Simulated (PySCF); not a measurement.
Input

```
{"job": {"kind": "nmr", "xc": "BP86", "basis": "pcSseg-1", "solvent": "tetrahydrofuran", "every": 1, "pop": false}, "charge": 0, "multiplicity": 1}
C      2.536363    -0.728958     0.075997
S      0.986000    -1.513091    -0.456187
Si    -0.370981     0.172207    -0.352897
Si    -2.550559    -0.643969    -0.332821
P      0.180629     1.462477     1.468925
H      2.366332    -0.187019     1.004542
H      3.255897    -1.524502     0.236539
H      2.891247    -0.056033    -0.699064
H     -0.015315     0.973848    -1.541158
H     -3.467917     0.477058    -0.553080
H     -2.761965    -1.622476    -1.394997
H     -2.910848    -1.260932     0.943735
H      0.810907     2.252344     0.517630
H     -0.927990     2.174155     1.037786
```

Launched as:

```sh
OMP_NUM_THREADS=1 python ens_run.py task.json out
```

Geometry: GFN2-xTB, coordinate held.

Theory: BP86/pcSseg-1, SCF density, in a tetrahydrofuran solvent model, non-relativistic in PySCF.

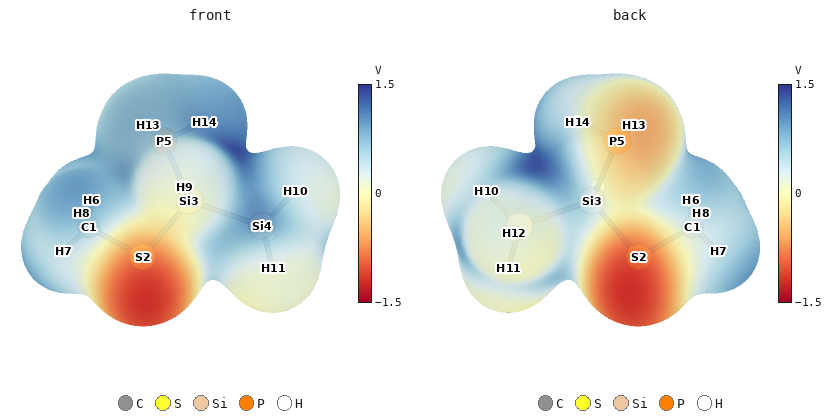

CH₉PSSi₂. The electrostatic potential painted on the density surface at 0.002 e/bohr³, seen from the front and from behind; red is negative and blue positive.

Q: Describe the electrostatic potential map.

A: The most negative region (about −1.2 V, or −28 kcal/mol for a unit charge) lies over S2, the most positive (about +1.3 V, or +30 kcal/mol for a unit charge) over Si3 and Si4.

Q: What dipole moment does the calculation give?

A: Its dipole moment is 2.07 D.

The BP86/pcSseg-1 NMR shielding run behind this (14 atoms in its input) took 30 s (wall time) on one thread of Arm Neoverse N1, with a peak memory of 0.69 GiB. The host was shared with other jobs, which can slow a run.
